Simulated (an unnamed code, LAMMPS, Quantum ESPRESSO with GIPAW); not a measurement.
# P8O20: 17O MQMAS, from peak positions to sites

The model is a phosphate glass of 28 atoms, P8O20, relaxed by DFT; shifts by GIPAW (PBE, against liquid water), field gradients by PAW. The triple-quantum MAS spectrum is simulated at 18.8 T (108.6 MHz, spin 5/2), sheared, with both axes in ppm so that δ_F1 = δ_iso − (10/17) δ_QIS and the centre of gravity δ_F2 = δ_iso + δ_QIS.

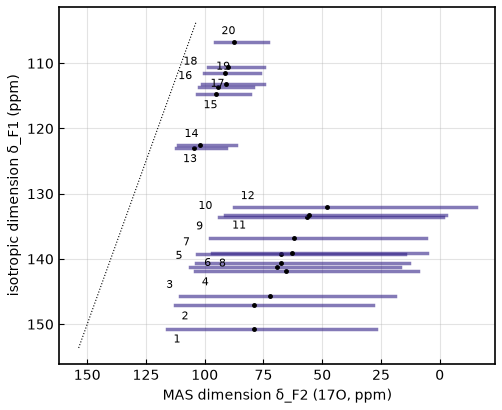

Each bar is the ridge of one atom, or of like atoms, drawn over its width; the dot is its centre of gravity, and the dotted line is δ_F1 = δ_F2.

| ridge | atoms | δ_F1 (ppm) | δ_F2 (ppm) |
| --- | --- | --- | --- |
| 1 | 1 | 150.66 | 79.03 |
| 2 | 1 | 147.12 | 78.99 |
| 3 | 1 | 145.71 | 72.32 |
| 4 | 1 | 141.89 | 65.45 |
| 5 | 1 | 141.24 | 69.11 |
| 6 | 1 | 140.64 | 67.44 |
| 7 | 1 | 139.17 | 67.63 |
| 8 | 1 | 139.02 | 62.65 |
| 9 | 1 | 136.73 | 61.87 |
| 10 | 1 | 133.60 | 56.43 |
| 11 | 1 | 133.20 | 55.57 |
| 12 | 1 | 132.09 | 47.87 |
| 13 | 1 | 123.01 | 104.69 |
| 14 | 1 | 122.57 | 102.03 |
| 15 | 1 | 114.74 | 95.26 |
| 16 | 1 | 113.69 | 94.17 |
| 17 | 1 | 113.17 | 91.12 |
| 18 | 1 | 111.49 | 91.57 |
| 19 | 1 | 110.54 | 90.15 |
| 20 | 1 | 106.80 | 87.42 |

**Question.** Find δ_iso and P_Q for each ridge.

δ_iso = (17 δ_F1 + 10 δ_F2) / 27 and δ_QIS = (17/27)(δ_F2 − δ_F1) = −6000 (P_Q/ν0)² ppm, with P_Q = |C_Q| (1 + η²/3)^½.

| ridge | δ_iso (ppm) | P_Q (MHz) | surroundings in the model | mean bond (Å) | bridge angle (°) |
| --- | --- | --- | --- | --- | --- |
| 1 | 124.1 | 9.41 | bridging P-O-P | 1.612 | 134 |
| 2 | 121.9 | 9.18 | bridging P-O-P | 1.617 | 135 |
| 3 | 118.5 | 9.53 | bridging P-O-P | 1.614 | 133 |
| 4 | 113.6 | 9.72 | bridging P-O-P | 1.610 | 138 |
| 5 | 114.5 | 9.44 | bridging P-O-P | 1.606 | 134 |
| 6 | 113.5 | 9.51 | bridging P-O-P | 1.609 | 136 |
| 7 | 112.7 | 9.41 | bridging P-O-P | 1.608 | 137 |
| 8 | 110.7 | 9.72 | bridging P-O-P | 1.598 | 147 |
| 9 | 109.0 | 9.62 | bridging P-O-P | 1.603 | 144 |
| 10 | 105.0 | 9.77 | bridging P-O-P | 1.596 | 142 |
| 11 | 104.4 | 9.80 | bridging P-O-P | 1.604 | 146 |
| 12 | 100.9 | 10.21 | bridging P-O-P | 1.595 | 149 |
| 13 | 116.2 | 4.76 | non-bridging P-O | 1.455 | - |
| 14 | 115.0 | 5.04 | non-bridging P-O | 1.453 | - |
| 15 | 107.5 | 4.91 | non-bridging P-O | 1.453 | - |
| 16 | 106.5 | 4.91 | non-bridging P-O | 1.451 | - |
| 17 | 105.0 | 5.22 | non-bridging P-O | 1.453 | - |
| 18 | 104.1 | 4.96 | non-bridging P-O | 1.454 | - |
| 19 | 103.0 | 5.02 | non-bridging P-O | 1.454 | - |
| 20 | 99.6 | 4.89 | non-bridging P-O | 1.453 | - |

The last columns come from the model and can't be read from the spectrum alone. Sites with P_Q over about 8 MHz are hard to excite and would be weak in a measured spectrum. By surroundings the 17O shifts are bridging P-O-P: 100.9 to 124.1; non-bridging P-O: 99.6 to 116.2 ppm. Over the 12 sites of class bridging P-O-P, δ_iso falls with the mean bridging angle, by 1.0 ppm for each degree (correlation -0.85). A cell this small, quenched at 20 K/ps, samples local units but gives no reliable shares of them. In tests on four oxide crystals this set-up gave field gradients 4 to 9 % above those of a second PAW code at oxygen, and 6 % below at Al in corundum. The k mesh (2×2×2, shifted) is coarse and was not converged for this cell. The reference line of 17O has a scatter of 5.0 ppm.

Measured cost of this study's runs, whether or not they are used above (PBE, P2O5, 28 atoms, k-mesh 2×2×2), on shared hosts:

| program | run | cutoff | hardware | wall time |
| --- | --- | --- | --- | --- |
| unnamed code | SCF and fields at the nuclei | 420 eV | 4 threads of Arm Neoverse V1 | 13 s |

Each time is that of one step. Some steps read the files of earlier runs, which need not all be listed here.

[Hosts, paths, dates, database ids (printed as entryN), source tags and the programs' standing remarks are cut or masked in the printed files.]

[Where a shifted k mesh is named, it is that of the shielding runs; field gradients and relaxations by the unnamed code can have run on the unshifted mesh.]

[This study's Quantum ESPRESSO runs used a patched development version (8.0dev).]
